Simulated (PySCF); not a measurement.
**C2H8AsB: NMR shifts at several levels of theory**

How much do the NMR shifts of C2H8AsB (`B[AsH]CC`) depend on the level of theory, and what does each level cost?

Computed with PySCF 2.14.0, with density-fitted response routines of our own, on a single molecule in the gas phase. Atoms are numbered from 0 throughout.

### 1 The starting structure

12 atoms, charge 0, multiplicity 1; geometry from: GFN2-xTB. The atoms were then displaced at random by about 0.01 Å, so the start is not that level's minimum.

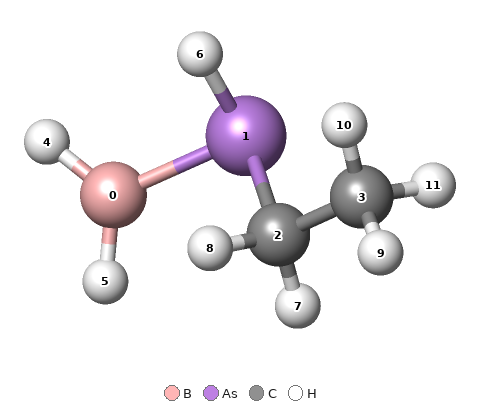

The starting geometry (boron pink, arsenic purple, carbon grey, hydrogen white), atoms numbered; sticks join atoms by distance.

### 2 Optimising the geometry at PBE0-D3(BJ)/def2-SVP

Job settings and geometry (Å):

```
{"job": {"xc": "PBE0", "basis": "def2-SVP", "d3": "d3bj", "grid": 1, "shake": 0.01, "kind": "geom"}, "charge": 0, "multiplicity": 1}
B      2.462910    -0.313210     0.459130
As     0.810240     0.684730     0.994930
C     -0.570930    -0.431470     0.040350
C     -1.883320     0.244470    -0.000860
H      3.441570     0.263750     0.208760
H      2.458570    -1.455150     0.469710
H      0.918420     1.759000    -0.058150
H     -0.604020    -1.372150     0.584780
H     -0.212110    -0.650150    -0.945250
H     -2.645500    -0.388640    -0.502620
H     -1.862550     1.192730    -0.513510
H     -2.273600     0.437810     1.018420
```

Started as:

```sh
$ OMP_NUM_THREADS=1 python probes_run.py task.json out
```

One launch serves the whole session: the jobs run in the order shown.

Standard output:

```text
step   0  E = -2340.95774828  max force = 0.035934
step   1  E = -2340.96390430  max force = 0.006434
step   2  E = -2340.96420467  max force = 0.001932
step   3  E = -2340.96429510  max force = 0.001354
step   4  E = -2340.96434738  max force = 0.001517
step   5  E = -2340.96436623  max force = 0.000469
step   6  E = -2340.96437387  max force = 0.000409
optimisation converged
```

Wall time 34 s (1 thread of Arm Neoverse V2, shared host); peak memory 0.46 GiB.

The steps of the relaxation:

| step | energy from step 0 (eV) | largest force component (eV/Å) |
| --- | --- | --- |
| 0 | 0.0000 | 1.8478 |
| 1 | -0.1675 | 0.3308 |
| 2 | -0.1757 | 0.0993 |
| 3 | -0.1781 | 0.0696 |
| 4 | -0.1796 | 0.0780 |
| 5 | -0.1801 | 0.0241 |
| 6 | -0.1803 | 0.0210 |

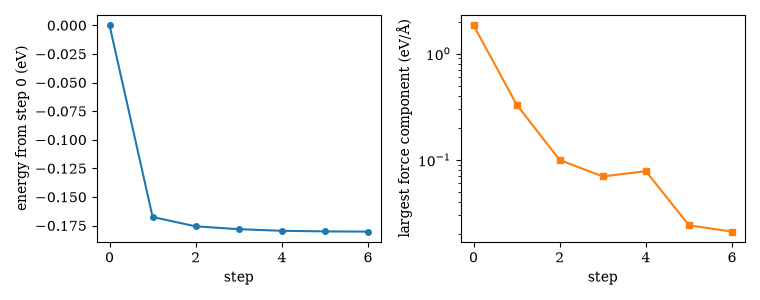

Energy and largest force along the relaxation.

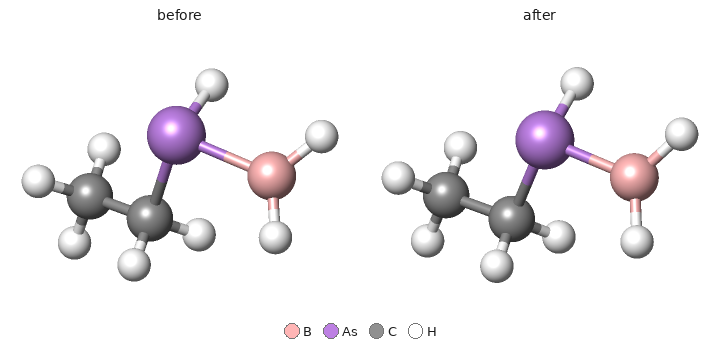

The geometry before (left) and after (right).

Close pairs (by a distance rule), those that changed most:

| bond | before (Å) | after (Å) | change (Å) |
| --- | --- | --- | --- |
| B0–H5 | 1.142 | 1.209 | +0.067 |
| B0–H4 | 1.163 | 1.207 | +0.044 |
| C2–C3 | 1.477 | 1.519 | +0.042 |
| As1–C2 | 2.016 | 1.974 | -0.042 |
| B0–As1 | 2.004 | 1.965 | -0.039 |
| C2–H8 | 1.071 | 1.099 | +0.028 |
| C3–H10 | 1.078 | 1.102 | +0.023 |
| C2–H7 | 1.087 | 1.102 | +0.014 |

The final coordinates are the input of the step that follows.

| at the end point | value |
| --- | --- |
| point group (found at 0.08 Å tolerance) | C1 |
| rotational constants (GHz, main isotopes) | 12.395, 2.632, 2.286 |
| dipole moment (D) | 1.42 |

### 3 NMR shieldings: PBE0/pcSseg-2

Job settings and geometry (Å):

```
{"job": {"kind": "nmr", "xc": "PBE0", "basis": "pcSseg-2", "pop": false}, "charge": 0, "multiplicity": 1}
B      2.609694    -0.324693     0.380982
As     0.938338     0.652149     0.715334
C     -0.506156    -0.393902    -0.131704
C     -1.852801     0.303512    -0.049104
H      3.645426     0.288223     0.286575
H      2.622299    -1.531260     0.454828
H      1.054154     1.821057    -0.243853
H     -0.520762    -1.352173     0.411383
H     -0.233710    -0.616458    -1.173378
H     -2.644862    -0.316964    -0.497854
H     -1.844921     1.264802    -0.586961
H     -2.138440     0.511020     0.993614
```

Level: GIAO PBE0/pcSseg-2 NMR shielding, non-relativistic, gas phase.

Standard output:

```text
coarse grid: 42648 points
cycle   1  E = -2341.3467689857  dE = -8.315e-01  |g| = 9.054e-01  |ddm| = 2.236e+00
cycle   2  E = -2341.3372640092  dE =  9.505e-03  |g| = 8.050e-01  |ddm| = 5.030e-01
cycle   3  E = -2341.3860849877  dE = -4.882e-02  |g| = 1.379e-01  |ddm| = 3.083e-01
cycle   4  E = -2341.3886009660  dE = -2.516e-03  |g| = 3.675e-02  |ddm| = 1.023e-01
cycle   5  E = -2341.3889832721  dE = -3.823e-04  |g| = 5.981e-03  |ddm| = 2.965e-02
cycle   6  E = -2341.3889904738  dE = -7.202e-06  |g| = 1.766e-03  |ddm| = 5.565e-03
final grid: 89680 points
cycle   7  E = -2341.3889934778  dE =  5.875e-07  |g| = 2.584e-03  |ddm| = 4.644e-03
cycle   8  E = -2341.3889917192  dE =  1.759e-06  |g| = 3.943e-03  |ddm| = 4.860e-03
cycle   9  E = -2341.3889951599  dE = -3.441e-06  |g| = 2.091e-04  |ddm| = 2.675e-03
cycle  10  E = -2341.3889951737  dE = -1.380e-08  |g| = 4.923e-05  |ddm| = 2.392e-04
cycle  11  E = -2341.3889951742  dE = -5.375e-10  |g| = 4.895e-06  |ddm| = 3.156e-05
converged SCF energy = -2341.3889951742

GIAO shielding tensors (ppm)
atom      isotropic    diamagn.    paramagn.     s11        s22        s33       span
  0 B       -3.741     190.775    -194.516   -129.729    -15.747    134.254    263.983
  1 As    1442.279    2879.692   -1437.412   1171.327   1462.415   1693.095    521.768
  2 C      166.530     241.668     -75.138    146.395    170.333    182.863     36.467
  3 C      167.486     238.663     -71.177    154.453    162.203    185.802     31.349
  4 H       21.958      28.505      -6.548     11.395     26.396     28.082     16.687
  5 H       21.986      29.253      -7.267     10.738     26.476     28.746     18.008
  6 H       26.879      30.711      -3.832     20.176     24.105     36.355     16.179
  7 H       29.486      30.892      -1.405     24.123     28.068     36.268     12.145
  8 H       28.748      31.102      -2.354     22.466     28.478     35.301     12.834
  9 H       29.832      27.769       2.063     24.800     27.060     37.638     12.838
 10 H       30.299      29.304       0.995     25.582     29.004     36.311     10.729
 11 H       29.974      28.725       1.249     26.028     28.321     35.574      9.546
```

It took 37 s on 1 thread of Arm Neoverse V2, shared host; peak memory 1.1 GiB.

The references, computed at this level on geometries of the same kind, shield at (ppm): 1H TMS 31.25, 13C TMS 184.1, 11B BF3·OEt2 99.1, 75As AsH3 1915. Their shielding less the atom's gives the shift. The references are single molecules in the gas phase. Shifts against hydride references such as AlH4− lie on their own scale. Atoms listed in one row are averaged.

| atoms | environment | σ (ppm) | δ (ppm) |
| --- | --- | --- | --- |
| C2 | sp3 CH2 bonded to As | 166.5 | 17.6 |
| C3 | methyl carbon | 167.5 | 16.6 |
| H4, H5 | hydrogen on a boron bonded to As | 21.97 | 9.27 |
| H6 | hydrogen on an arsenic bonded to C, B | 26.88 | 4.37 |
| H7, H8 | hydrogen on an sp3 CH2 bonded to As | 29.12 | 2.13 |
| H9, H10, H11 | hydrogen on a methyl carbon | 30.04 | 1.21 |
| B0 | boron bonded to As, 2 H | -3.7 | 102.8 |
| As1 | arsenic bonded to C, B, H | 1442 | 473 |

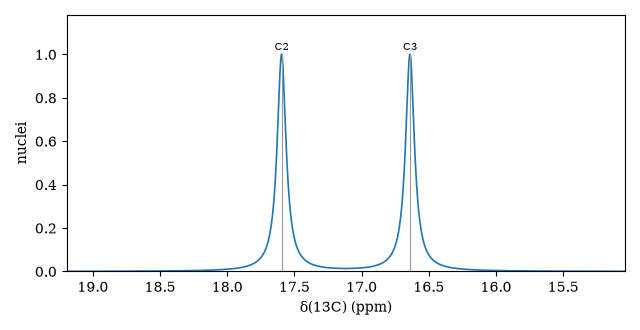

13C lines at the computed shifts, without couplings. Lines are broadened to a width of 0.08 ppm (Lorentzian).

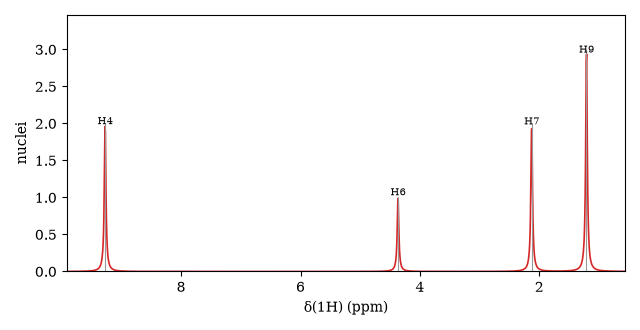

1H lines at the computed shifts, without couplings. Lines are broadened to a width of 0.03 ppm (Lorentzian).

### 4 NMR shieldings: mPW1PW91/pcSseg-2

Settings changed since step 3:

```diff
@@ -1,2 +1,2 @@
-{"job": {"kind": "nmr", "xc": "PBE0", "basis": "pcSseg-2", "pop": false}, "charge": 0, "multiplicity": 1}
+{"job": {"kind": "nmr", "xc": "mPW1PW91", "basis": "pcSseg-2", "pop": false}, "charge": 0, "multiplicity": 1}
 B      2.609694    -0.324693     0.380982
```

Level: GIAO mPW1PW91/pcSseg-2 NMR shielding, non-relativistic, gas phase.

Standard output:

```text
coarse grid: 42648 points
cycle   1  E = -2341.9168659246  dE = -8.301e-01  |g| = 8.927e-01  |ddm| = 2.229e+00
cycle   2  E = -2341.9077134571  dE =  9.152e-03  |g| = 7.916e-01  |ddm| = 4.998e-01
cycle   3  E = -2341.9557680827  dE = -4.805e-02  |g| = 1.379e-01  |ddm| = 3.053e-01
cycle   4  E = -2341.9583028713  dE = -2.535e-03  |g| = 3.662e-02  |ddm| = 1.013e-01
cycle   5  E = -2341.9586811671  dE = -3.783e-04  |g| = 6.066e-03  |ddm| = 2.924e-02
cycle   6  E = -2341.9586885618  dE = -7.395e-06  |g| = 1.806e-03  |ddm| = 5.680e-03
final grid: 89680 points
cycle   7  E = -2341.9586752881  dE =  5.865e-07  |g| = 2.656e-03  |ddm| = 4.704e-03
cycle   8  E = -2341.9586735262  dE =  1.762e-06  |g| = 4.038e-03  |ddm| = 4.895e-03
cycle   9  E = -2341.9586770145  dE = -3.488e-06  |g| = 2.090e-04  |ddm| = 2.680e-03
cycle  10  E = -2341.9586770285  dE = -1.399e-08  |g| = 4.961e-05  |ddm| = 2.403e-04
cycle  11  E = -2341.9586770291  dE = -5.516e-10  |g| = 5.047e-06  |ddm| = 3.187e-05
converged SCF energy = -2341.9586770291

GIAO shielding tensors (ppm)
atom      isotropic    diamagn.    paramagn.     s11        s22        s33       span
  0 B       -3.103     191.318    -194.421   -128.363    -14.610    133.664    262.026
  1 As    1436.846    2879.907   -1443.060   1171.619   1455.341   1683.579    511.960
  2 C      165.763     241.890     -76.127    145.695    169.600    181.994     36.300
  3 C      166.769     239.021     -72.252    153.887    161.495    184.926     31.039
  4 H       22.079      28.553      -6.474     11.600     26.471     28.167     16.567
  5 H       22.110      29.360      -7.250     10.947     26.548     28.836     17.889
  6 H       26.977      30.740      -3.763     20.260     24.213     36.460     16.200
  7 H       29.545      30.928      -1.382     24.200     28.132     36.304     12.104
  8 H       28.814      31.163      -2.349     22.566     28.534     35.340     12.774
  9 H       29.888      27.794       2.094     24.890     27.122     37.653     12.763
 10 H       30.346      29.342       1.004     25.643     29.063     36.331     10.688
 11 H       30.023      28.762       1.261     26.080     28.386     35.604      9.524
```

Run time: 36 s. Hardware: 1 thread of Arm Neoverse V2, shared host; peak memory 1 GiB.

This run: δ C2 17.8, C3 16.8, B0 102.2, As1 465, H4 9.20, H6 4.32 ppm (means over like atoms).

### 5 Nuclear shieldings: WP04/pcSseg-2

Settings changed since step 4:

```diff
@@ -1,2 +1,2 @@
-{"job": {"kind": "nmr", "xc": "mPW1PW91", "basis": "pcSseg-2", "pop": false}, "charge": 0, "multiplicity": 1}
+{"job": {"kind": "nmr", "xc": "WP04", "basis": "pcSseg-2", "pop": false}, "charge": 0, "multiplicity": 1}
 B      2.609694    -0.324693     0.380982
```

With the program's defaults for keys left out, this is: GIAO WP04/pcSseg-2 NMR shielding, non-relativistic, gas phase.

Standard output:

```text
coarse grid: 42648 points
cycle   1  E = -2356.4889383958  dE = -8.595e-01  |g| = 6.150e-01  |ddm| = 2.194e+00
cycle   2  E = -2356.4391179610  dE =  4.982e-02  |g| = 6.550e-01  |ddm| = 8.137e-01
cycle   3  E = -2356.5506583219  dE = -1.115e-01  |g| = 1.597e-01  |ddm| = 5.161e-01
cycle   4  E = -2356.5565200237  dE = -5.862e-03  |g| = 6.750e-02  |ddm| = 1.500e-01
cycle   5  E = -2356.5577565210  dE = -1.236e-03  |g| = 8.408e-03  |ddm| = 5.377e-02
cycle   6  E = -2356.5577733454  dE = -1.682e-05  |g| = 5.092e-03  |ddm| = 1.236e-02
cycle   7  E = -2356.5577794233  dE = -6.078e-06  |g| = 1.232e-03  |ddm| = 4.399e-03
final grid: 89680 points
cycle   8  E = -2356.5577712022  dE = -2.704e-09  |g| = 1.571e-03  |ddm| = 4.641e-03
cycle   9  E = -2356.5577704982  dE =  7.039e-07  |g| = 2.337e-03  |ddm| = 2.496e-03
cycle  10  E = -2356.5577716299  dE = -1.132e-06  |g| = 2.025e-04  |ddm| = 1.692e-03
cycle  11  E = -2356.5577716429  dE = -1.308e-08  |g| = 2.735e-05  |ddm| = 1.793e-04
cycle  12  E = -2356.5577716431  dE = -1.614e-10  |g| = 9.379e-06  |ddm| = 2.681e-05
converged SCF energy = -2356.5577716431

GIAO shielding tensors (ppm)
atom      isotropic    diamagn.    paramagn.     s11        s22        s33       span
  0 B       -5.486     190.937    -196.424   -127.616    -11.790    122.947    250.563
  1 As    1352.322    2885.220   -1532.897   1141.116   1365.289   1550.562    409.446
  2 C      151.581     242.372     -90.791    130.944    156.389    167.411     36.468
  3 C      153.981     238.915     -84.934    141.669    148.388    171.884     30.215
  4 H       23.471      29.114      -5.643     13.893     27.378     29.141     15.248
  5 H       23.512      30.266      -6.754     13.281     27.428     29.827     16.547
  6 H       28.007      31.550      -3.543     21.383     25.424     37.213     15.830
  7 H       30.052      31.648      -1.596     25.060     28.764     36.332     11.271
  8 H       29.279      31.994      -2.715     23.522     28.998     35.317     11.794
  9 H       30.242      28.359       1.883     25.680     27.625     37.422     11.741
 10 H       30.669      29.955       0.714     26.303     29.470     36.235      9.933
 11 H       30.376      29.320       1.055     26.665     28.868     35.594      8.929
```

It took 37 s on 1 thread of Arm Neoverse V2, shared host; peak memory 1.1 GiB.

In short: δ C2 20.5, C3 18.1, B0 99.7, As1 404, H4 8.12, H6 3.60 ppm (means over like atoms).

### 6 NMR shieldings: B97-2/pcSseg-2

Settings changed since step 5:

```diff
@@ -1,2 +1,2 @@
-{"job": {"kind": "nmr", "xc": "WP04", "basis": "pcSseg-2", "pop": false}, "charge": 0, "multiplicity": 1}
+{"job": {"kind": "nmr", "xc": "B97-2", "basis": "pcSseg-2", "pop": false}, "charge": 0, "multiplicity": 1}
 B      2.609694    -0.324693     0.380982
```

Level: GIAO B97-2/pcSseg-2 NMR shielding, non-relativistic, gas phase.

Standard output:

```text
coarse grid: 42648 points
cycle   1  E = -2342.3200532141  dE = -8.476e-01  |g| = 7.854e-01  |ddm| = 2.234e+00
cycle   2  E = -2342.3104835927  dE =  9.570e-03  |g| = 6.633e-01  |ddm| = 5.023e-01
cycle   3  E = -2342.3528128953  dE = -4.233e-02  |g| = 1.506e-01  |ddm| = 3.158e-01
cycle   4  E = -2342.3563956729  dE = -3.583e-03  |g| = 3.840e-02  |ddm| = 1.103e-01
cycle   5  E = -2342.3568139704  dE = -4.183e-04  |g| = 6.532e-03  |ddm| = 3.069e-02
cycle   6  E = -2342.3568232940  dE = -9.324e-06  |g| = 1.982e-03  |ddm| = 6.439e-03
final grid: 89680 points
cycle   7  E = -2342.3568175701  dE =  9.511e-07  |g| = 3.043e-03  |ddm| = 5.350e-03
cycle   8  E = -2342.3568148122  dE =  2.758e-06  |g| = 4.824e-03  |ddm| = 5.965e-03
cycle   9  E = -2342.3568198965  dE = -5.084e-06  |g| = 2.461e-04  |ddm| = 3.325e-03
cycle  10  E = -2342.3568199162  dE = -1.977e-08  |g| = 6.089e-05  |ddm| = 2.849e-04
cycle  11  E = -2342.3568199171  dE = -8.954e-10  |g| = 4.740e-06  |ddm| = 3.984e-05
converged SCF energy = -2342.3568199171

GIAO shielding tensors (ppm)
atom      isotropic    diamagn.    paramagn.     s11        s22        s33       span
  0 B        2.856     191.040    -188.184   -117.171     -7.638    133.378    250.549
  1 As    1434.907    2881.024   -1446.118   1184.015   1446.891   1673.814    489.799
  2 C      165.032     242.236     -77.204    144.961    169.078    181.056     36.095
  3 C      166.282     239.129     -72.847    153.434    160.919    184.494     31.060
  4 H       22.361      28.619      -6.258     12.206     26.604     28.272     16.067
  5 H       22.386      29.491      -7.105     11.555     26.688     28.916     17.361
  6 H       27.126      31.016      -3.891     20.434     24.384     36.558     16.124
  7 H       29.629      31.097      -1.468     24.333     28.259     36.295     11.962
  8 H       28.861      31.363      -2.501     22.663     28.619     35.302     12.639
  9 H       29.933      27.748       2.185     24.996     27.190     37.613     12.617
 10 H       30.396      29.447       0.949     25.762     29.125     36.302     10.540
 11 H       30.079      28.824       1.254     26.189     28.461     35.585      9.396
```

It took 36 s on 1 thread of Arm Neoverse V2, shared host; peak memory 1 GiB.

This run: δ C2 18.4, C3 17.2, B0 97.3, As1 454, H4 8.99, H6 4.23 ppm (means over like atoms).

### 7 NMR shieldings: BHandHLYP/pcSseg-2

Settings changed since step 6:

```diff
@@ -1,2 +1,2 @@
-{"job": {"kind": "nmr", "xc": "B97-2", "basis": "pcSseg-2", "pop": false}, "charge": 0, "multiplicity": 1}
+{"job": {"kind": "nmr", "xc": "BHandHLYP", "basis": "pcSseg-2", "pop": false}, "charge": 0, "multiplicity": 1}
 B      2.609694    -0.324693     0.380982
```

With the program's defaults for keys left out, this is: GIAO BHandHLYP/pcSseg-2 NMR shielding, non-relativistic, gas phase.

Standard output:

```text
coarse grid: 42648 points
cycle   1  E = -2341.6819824056  dE = -7.742e-01  |g| = 7.488e-01  |ddm| = 2.197e+00
cycle   2  E = -2341.6961941894  dE = -1.421e-02  |g| = 5.393e-01  |ddm| = 3.547e-01
cycle   3  E = -2341.7113595524  dE = -1.517e-02  |g| = 8.884e-02  |ddm| = 1.497e-01
cycle   4  E = -2341.7120441346  dE = -6.846e-04  |g| = 1.496e-02  |ddm| = 4.886e-02
cycle   5  E = -2341.7120964818  dE = -5.235e-05  |g| = 4.455e-03  |ddm| = 1.476e-02
cycle   6  E = -2341.7121023551  dE = -5.873e-06  |g| = 1.159e-03  |ddm| = 4.687e-03
final grid: 89680 points
cycle   7  E = -2341.7120984685  dE = -2.299e-07  |g| = 1.220e-03  |ddm| = 2.462e-03
cycle   8  E = -2341.7120984873  dE = -1.876e-08  |g| = 1.295e-03  |ddm| = 1.436e-03
cycle   9  E = -2341.7120987525  dE = -2.652e-07  |g| = 6.697e-05  |ddm| = 6.452e-04
cycle  10  E = -2341.7120987546  dE = -2.017e-09  |g| = 2.473e-05  |ddm| = 8.879e-05
cycle  11  E = -2341.7120987551  dE = -5.466e-10  |g| = 1.434e-05  |ddm| = 5.942e-05
converged SCF energy = -2341.7120987551

GIAO shielding tensors (ppm)
atom      isotropic    diamagn.    paramagn.     s11        s22        s33       span
  0 B        0.183     189.500    -189.317   -123.550     -9.959    134.059    257.609
  1 As    1473.361    2878.747   -1405.386   1226.208   1489.462   1704.414    478.206
  2 C      168.773     239.750     -70.977    149.446    171.382    185.490     36.044
  3 C      167.579     235.602     -68.023    155.199    162.270    185.268     30.069
  4 H       22.469      28.686      -6.217     12.309     26.606     28.491     16.181
  5 H       22.496      29.368      -6.872     11.649     26.666     29.172     17.522
  6 H       27.426      30.871      -3.445     20.605     24.667     37.006     16.400
  7 H       29.885      31.072      -1.187     24.525     28.318     36.813     12.288
  8 H       29.094      31.235      -2.140     22.900     28.709     35.674     12.774
  9 H       30.009      28.036       1.973     24.991     27.253     37.782     12.792
 10 H       30.495      29.354       1.141     25.749     29.192     36.545     10.796
 11 H       30.162      28.795       1.367     26.161     28.524     35.801      9.640
```

Run time: 36 s. Hardware: 1 thread of Arm Neoverse V2, shared host; peak memory 1 GiB.

Key values: δ C3 16.7, C2 15.5, B0 103.4, As1 435, H4 8.97, H6 4.02 ppm (means over like atoms).

### 8 NMR shieldings: CAM-B3LYP/pcSseg-2

Settings changed since step 7:

```diff
@@ -1,2 +1,2 @@
-{"job": {"kind": "nmr", "xc": "BHandHLYP", "basis": "pcSseg-2", "pop": false}, "charge": 0, "multiplicity": 1}
+{"job": {"kind": "nmr", "xc": "CAM-B3LYP", "basis": "pcSseg-2", "pop": false}, "charge": 0, "multiplicity": 1}
 B      2.609694    -0.324693     0.380982
```

With the program's defaults for keys left out, this is: GIAO CAM-B3LYP/pcSseg-2 NMR shielding, non-relativistic, gas phase.

Standard output:

```text
coarse grid: 42648 points
cycle   1  E = -2341.8248355160  dE = -7.689e-01  |g| = 9.023e-01  |ddm| = 2.207e+00
cycle   2  E = -2341.8312394561  dE = -6.404e-03  |g| = 7.464e-01  |ddm| = 3.788e-01
cycle   3  E = -2341.8589623750  dE = -2.772e-02  |g| = 1.129e-01  |ddm| = 1.926e-01
cycle   4  E = -2341.8599125638  dE = -9.502e-04  |g| = 1.606e-02  |ddm| = 5.358e-02
cycle   5  E = -2341.8599708274  dE = -5.826e-05  |g| = 4.483e-03  |ddm| = 1.523e-02
cycle   6  E = -2341.8599769627  dE = -6.135e-06  |g| = 1.318e-03  |ddm| = 5.300e-03
final grid: 89680 points
cycle   7  E = -2341.8599721272  dE = -3.216e-07  |g| = 1.318e-03  |ddm| = 2.630e-03
cycle   8  E = -2341.8599721839  dE = -5.669e-08  |g| = 1.425e-03  |ddm| = 1.487e-03
cycle   9  E = -2341.8599724600  dE = -2.761e-07  |g| = 1.050e-04  |ddm| = 6.200e-04
cycle  10  E = -2341.8599724631  dE = -3.102e-09  |g| = 2.937e-05  |ddm| = 9.917e-05
cycle  11  E = -2341.8599724641  dE = -9.613e-10  |g| = 1.627e-05  |ddm| = 8.892e-05
converged SCF energy = -2341.8599724641

GIAO shielding tensors (ppm)
atom      isotropic    diamagn.    paramagn.     s11        s22        s33       span
  0 B      -10.976     189.565    -200.540   -142.582    -23.127    132.783    275.365
  1 As    1407.497    2878.340   -1470.843   1133.400   1432.292   1656.798    523.399
  2 C      166.359     239.187     -72.828    146.239    169.464    183.375     37.136
  3 C      166.337     235.096     -68.760    153.350    160.994    184.666     31.316
  4 H       22.056      28.661      -6.605     11.385     26.512     28.272     16.887
  5 H       22.086      29.266      -7.180     10.722     26.577     28.958     18.236
  6 H       27.122      30.325      -3.203     20.414     24.412     36.540     16.126
  7 H       29.695      30.934      -1.239     24.390     28.251     36.443     12.052
  8 H       28.947      31.042      -2.095     22.806     28.661     35.373     12.568
  9 H       29.904      28.219       1.685     24.926     27.203     37.583     12.657
 10 H       30.380      29.220       1.160     25.701     29.090     36.348     10.646
 11 H       30.048      28.739       1.309     26.124     28.414     35.606      9.482
```

It took 49 s on 1 thread of Arm Neoverse V2, shared host; peak memory 1.3 GiB.

In short: δ C3 16.2, C2 16.2, B0 108.9, As1 476, H4 9.27, H6 4.22 ppm (means over like atoms).

[end of part 1 of 2]
